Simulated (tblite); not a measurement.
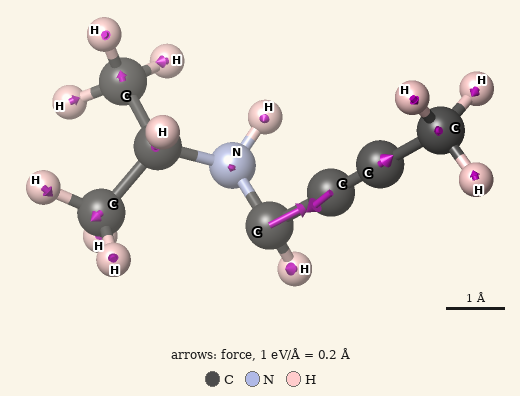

Starting geometry of C₇H₁₂N (multiplicity 2) with the computed forces as purple arrows. The picture is a ball-and-stick view, seen at a tilt.

These are results of GFN2-xTB geometry optimisation, gas phase in tblite 0.8.0, not measurements. 

> Is this structure relaxed? If not, where do the atoms go?

It isn't relaxed: the largest force vector, on a C atom, is 4.07 eV/Å. The final displacements have little in common with the starting forces (cosine between the two patterns 0.12). Over 251 geometry steps the energy falls by 1.583 eV. The atom that moves furthest after the best rigid fit is an H atom (3.69 Å). By element the largest moves are H 3.69 Å, C 1.92 Å, N 1.26 Å. Among the contacts that change: C–C 1.489 → 1.365 Å, C–H 1.129 → 1.087 Å, C–H 1.117 → 1.078 Å, C–N 1.423 → 1.385 Å. Among the angles between lasting bonds that change: C–C–N 109.8° → 122.5°, C–C–H 110.3° → 120.9°, C–N–C 112.7° → 120.1°. Among other motions, groups turn about C–C by about 65°. The run took 2.5 s on 1 thread of AMD EPYC 7R43 64-Core Processor, with other jobs on the host.
